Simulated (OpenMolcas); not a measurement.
**Single-point calculation, with input and output: SiO (part 1 of 2)**

System: SiO.
Method: CASPT2/cc-pVDZ (OpenMolcas 26.06).

The geometry comes from this level: PBE0-D4/def2-TZVP.

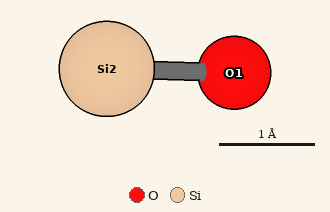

The structure as given in the input (ball-and-stick view, seen at a tilt; atoms are numbered from 1 in the order of the input). Bond lengths as drawn: O–Si 1.51 Å.

**The input**
```
* OSi CASPT2
&GATEWAY
Coord
2
angstrom
O       -0.640700       0.231500      -0.324000
Si       0.640700      -0.231500       0.324000
Basis=cc-pVDZ
Group=NoSym
&SEWARD
&RASSCF
FileOrb=$CurrDir/step2.RasOrb
Spin=1
Nactel=10 0 0
Inactive=6
Ras2=8
OrbListing=NoCore
&CASPT2
IPEA=0.25
Imaginary=0.3
FockType=G1
```

Machine: 1 thread of Intel Xeon @ 2.90GHz (Ice Lake), 64 GiB of memory available, shared host.

Run as:
```bash
export MOLCAS_MEM=1860
pymolcas step12.input > step12.log
```

**What the program printed**
```
--- Start Module: gateway ---

                                              &GATEWAY

                       available to each process: 1.9 GB of memory, 1 thread

++    Symmetry information:
      ---------------------

                    Character Table for C1

                             E
                    a        1  x, y, xy, Rz, z, xz, Ry, yz, Rx, I
--

++    Basis set information:
      ----------------------

      Basis set label: O.CC-PVDZ.........

      Electronic valence basis set:
      ------------------
      Associated Effective Charge   8.000000 au
      Associated Actual Charge      8.000000 au
      Nuclear Model: Point charge

      Shell  nPrim  nBasis  Cartesian Spherical Contaminant
         s       9       3        X
         p       4       2        X
         d       1       1                 X

      Basis set label: SI.CC-PVDZ.........

      Electronic valence basis set:
      ------------------
      Associated Effective Charge  14.000000 au
      Associated Actual Charge     14.000000 au
      Nuclear Model: Point charge

      Shell  nPrim  nBasis  Cartesian Spherical Contaminant
         s      12       4        X
         p       8       3        X
         d       1       1                 X
--

++    Molecular structure info:
      -------------------------

                    ************************************************
                    **** Cartesian Coordinates / bohr, angstrom ****
                    ************************************************

     Center  Label                x              y              z                     x              y              z
        1      O1              -1.210748       0.437472      -0.612271             -0.640700       0.231500      -0.324000
        2      SI2              1.210748      -0.437472       0.612271              0.640700      -0.231500       0.324000
--

            Nuclear Potential Energy             39.28333234 au

--- Stop Module: gateway /rc=_RC_ALL_IS_WELL_ ---

--- Start Module: seward ---

                                              &SEWARD

                       available to each process: 1.9 GB of memory, 1 thread

               SEWARD will generate:
                  Multipole Moment integrals up to order  2
                  Kinetic Energy integrals
                  Nuclear Attraction integrals (point charge)
                  One-Electron Hamiltonian integrals
                  Velocity integrals
                  Orbital angular momentum around (  0.3299  -0.1192   0.1668 )
                  Velocity quadrupole around (  0.3299  -0.1192   0.1668 )
                  Two-Electron Repulsion integrals

                   Integrals are discarded if absolute value <: 1.00E-14
                   Integral cutoff threshold is set to       <: 1.00E-16

            Nuclear Potential Energy             39.28333234 au

      Basis set specifications :
      Symmetry species         a
      Basis functions           32

--- Stop Module: seward /rc=_RC_ALL_IS_WELL_ ---

--- Start Module: rasscf ---

                                              &RASSCF

                       available to each process: 1.9 GB of memory, 1 thread

      Header of the ONEINT file:
      --------------------------

      OrdInt status: non-squared

      Cartesian coordinates in angstrom:
      -----------------------------------------------------
      No.  Label        X            Y            Z
      -----------------------------------------------------
       1   O1        -0.64070000   0.23150000  -0.32400000
       2   SI2        0.64070000  -0.23150000   0.32400000
      -----------------------------------------------------
      Nuclear repulsion energy =   39.28333234

++    Wave function specifications:
      -----------------------------

      Number of closed shell electrons          12
      Number of electrons in active shells      10
      Max number of holes in RAS1 space          0
      Max nr of electrons in RAS3 space          0
      Number of inactive orbitals                6
      Number of active orbitals                  8
      Number of secondary orbitals              18
      Spin quantum number                      0.0
      State symmetry                             1
--

++    Orbital specifications:
      -----------------------

      Symmetry species                           1
                                                 a
      Frozen orbitals                            0
      Inactive orbitals                          6
      Active orbitals                            8
      RAS1 orbitals                              0
      RAS2 orbitals                              8
      RAS3 orbitals                              0
      Secondary orbitals                        18
      Deleted orbitals                           0
      Number of basis functions                 32
--

++    CI expansion specifications:
      ----------------------------

      Number of CSFs                          1176
      Number of spin combinations             1596
      Number of determinants                  3136
      Number of root(s) required                 1
      Root chosen for geometry opt.              1
      CI root used                               1

      highest root included in the CI            1
      max. size of the explicit Hamiltonian    200
--

++    Optimization specifications:
      ----------------------------

      RASSCF algorithm: Conventional
      Maximum number of macro iterations       200
      Maximum number of SX iterations          100
      Threshold for RASSCF energy            1.000E-08
      Threshold for max MO rotation          1.000E-01
      Threshold for max BLB element          1.000E-04
      Level shift parameter                  5.000E-01
      Make Quasi-Newton update
--

      The MO-coefficients are taken from the file:
      step2.RasOrb
      Title: RASSCF average (pseudo-natural) orbitals

      Total molecular charge    0.00

      ************************************************************************************************************************
      *                                            Wave function control section                                             *
      ************************************************************************************************************************

                                         RASSCF iterations: Energy and convergence statistics
                                         ----------------------------------------------------

          iter iter root      energy       change     param      element    value   shift minimum  type update hh:mm:ss
 Nr of preliminary CI iterations:   4
        1   1    6    1  -363.91406759    0.00E+00   4.70E-04    8  23 1  1.58E-04*  0.00   0.00    SX    NO    0:00:00
        2   1    5    1  -363.91406769   -1.01E-07*  1.25E-04    8  23 1  3.23E-05   0.00   0.00    SX    NO    0:00:00
        3   1    5    1  -363.91406769   -6.88E-09   3.70E-05   11  24 1  8.80E-06   0.00   0.00    SX    NO    0:00:00
        4   6    6    1  -363.91407230   -4.60E-06*  3.72E-04    8  23 1 -1.22E-04*  0.00   0.00    SX    NO    0:00:00
        5   3    6    1  -363.91407237   -6.75E-08*  2.31E-04    8  23 1 -4.56E-05   0.00   1.55    QN   YES    0:00:00
        6   3    5    1  -363.91407238   -1.34E-08*  2.52E-05    2  14 1 -1.78E-05   0.00   1.07    QN   YES    0:00:00
        7   1    3    1  -363.91407238   -4.23E-10   8.15E-06    8  23 1  3.61E-06   0.00   1.13    QN   YES    0:00:00
      Convergence after  7 iterations
        8   1    3    1  -363.91407238   -4.91E-11   8.15E-06    2  14 1  1.23E-06   0.00   1.13    QN   YES    0:00:00

      ************************************************************************************************************************
                                                      Wave function printout:
                       occupation of active orbitals, and spin coupling of open shells (u,d: Spin up or down)
      ************************************************************************************************************************

      Note: transformation to natural orbitals
      has been made, which may change the order of the CSFs.

      printout of CI-coefficients larger than  0.05 for root  1
      energy=    -363.914072
      conf/sym  11111111     Coeff  Weight
             1  22222000  -0.96903 0.93902
            10  22220002   0.05900 0.00348
            23  222ud0ud   0.06602 0.00436
            25  222uu0dd  -0.05994 0.00359
            40  22u2du0d   0.06602 0.00436
            41  22u2ud0d  -0.05994 0.00359
            94  22202020   0.10107 0.01022
           112  22ud2ud0   0.09066 0.00822
           171  22022200   0.10107 0.01022
           291  22uu2dd0  -0.08223 0.00676

      Natural orbitals and occupation numbers for root  1
      sym 1:   1.998151   1.996477   1.952148   1.952148   1.974306   0.049755   0.049755   0.027260

      ************************************************************************************************************************
      *                                                    Final results                                                     *
      ************************************************************************************************************************

++    Final optimization conditions:
      ------------------------------

      Average CI energy                            -363.91407238
      RASSCF energy for state  1                   -363.91407238
      Super-CI energy                                -0.00000000
      RASSCF energy change                            0.00000000
      Max change in MO coefficients              -6.013E-05
      Max non-diagonal density matrix element     8.146E-06
      Maximum BLB matrix element                  1.231E-06
      (orbital pair   2,  14 in symmetry   1)
      Norm of electronic gradient            1.899E-06
--

      Final state energy(ies):
      ------------------------

::    RASSCF root number  1 Total energy:   -363.91407238

++    Molecular orbitals:
      -------------------

      Pseudonatural active orbitals and approximate occupation numbers

      Molecular orbitals for symmetry species 1: a

      Orbital                 1         2         3         4         5         6         7         8         9        10
      Energy           -68.8004  -20.4876   -6.1521   -4.2551   -4.2544   -4.2544   -1.1349   -0.5595   -0.4769   -0.4769
      Occ. No.           2.0000    2.0000    2.0000    2.0000    2.0000    2.0000    1.9982    1.9965    1.9521    1.9521
```

Cost: the OpenMolcas run behind this (2 atoms in its input) needed 2.9 s of wall time on one thread of Intel Xeon Platinum 8375C (Ice Lake). The machine was shared, so the time is rough.
